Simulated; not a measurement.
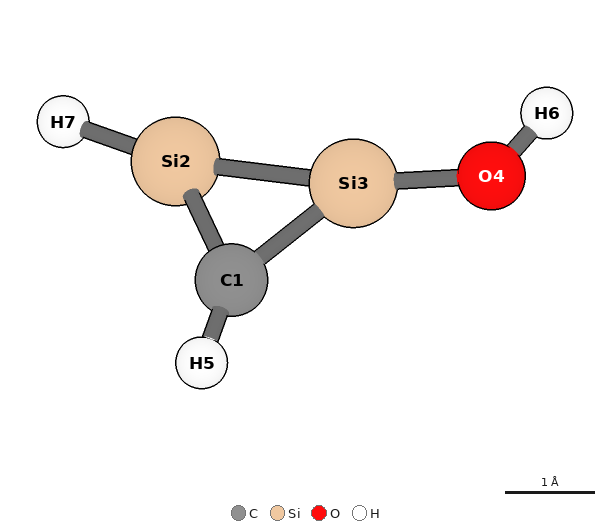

Atoms carry their numbers in the input. The species has charge +1 and is a spin singlet. The geometry was computed by an optimisation with PBE-D4/def2-SVP. No frequency run is at hand to confirm it as a minimum.

Give these bond angles: Si2–C1–Si3, Si2–C1–H5, Si3–C1–H5, C1–Si2–Si3, C1–Si2–H7, Si3–Si2–H7, C1–Si3–Si2, C1–Si3–O4, Si2–Si3–O4, Si3–O4–H6.

```tsv
angle	degrees
Si2–C1–Si3	74.4
Si2–C1–H5	140.4
Si3–C1–H5	145.3
C1–Si2–Si3	52.4
C1–Si2–H7	140.4
Si3–Si2–H7	167.2
C1–Si3–Si2	53.3
C1–Si3–O4	137.8
Si2–Si3–O4	168.9
Si3–O4–H6	126.1
```

The calculation behind this (7 atoms in its input) took 15 s of wall time on 2 threads of Arm Neoverse V2. The host was shared, so the time is rough. The program was a development build.
